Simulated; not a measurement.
Input

```
crystal:
  periodic: [false, false, false]
  atoms:
    - { symbol: Si, position_ang: [-0.942171, 0.242832, 0.617073] }
    - { symbol: C, position_ang: [0.223999, -1.235917, 0.543924] }
    - { symbol: H, position_ang: [-1.822284, 0.189928, -0.622835] }
    - { symbol: H, position_ang: [-1.821657, 0.076152, 1.828369] }
    - { symbol: O, position_ang: [-0.168564, 1.719384, 0.78595] }
    - { symbol: H, position_ang: [1.257809, 0.118609, -1.109498] }
    - { symbol: O, position_ang: [1.126256, 0.985296, -1.53407] }
    - { symbol: H, position_ang: [1.034052, -1.157711, 1.298412] }
    - { symbol: H, position_ang: [-0.348804, -2.156314, 0.786249] }
    - { symbol: H, position_ang: [0.682197, -1.445255, -0.451719] }
    - { symbol: H, position_ang: [0.402899, 1.846884, -0.007581] }
    - { symbol: H, position_ang: [0.376268, 0.816211, -2.134274] }
basis:
  gaussian: { orbitals: def2-SVP }
hamiltonian:
  xc: pbe
  dispersion: d4
relax:
  f_tol: 0.03
  max_steps: 50
output:
  orbitals: {}
```

Launched as:

```sh
dft run input.yaml --threads 2 --pin off --max-ram 3072MiB --backend cpu --events-out ev --progress --plain --runs-dir out
```

The fields are those of the run's last geometry, not of the input's.

Theory: RKS PBE-D4/def2-SVP.

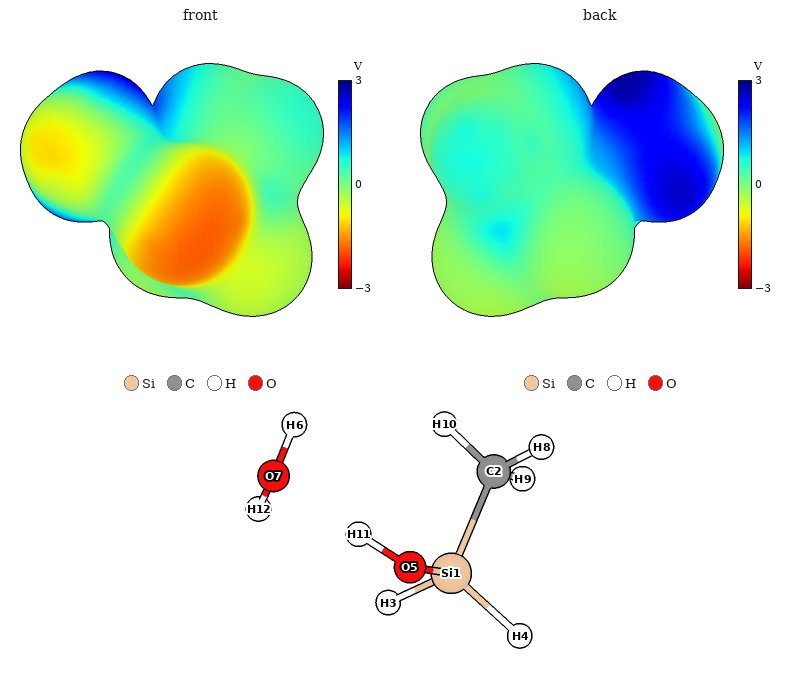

CH₆OSi···H₂O. The electrostatic potential painted on the density surface at 0.002 e/bohr³, seen from the front and from behind; red is negative and blue positive. The bare structure is drawn below in the same view.

### Where is the surface potential most negative and most positive?

The most negative region (about −1.9 V) lies over O5, the most positive (about +2.8 V) over H6. O5 is a likely acceptor of a hydrogen bond.

Cost: the PBE-D4/def2-SVP relaxation behind this (12 atoms in its input) took 18 s of wall time on 2 threads of Intel Xeon Platinum 8488C (Sapphire Rapids), with a peak memory of 0.15 GiB. The host was shared, and the program was a development build.
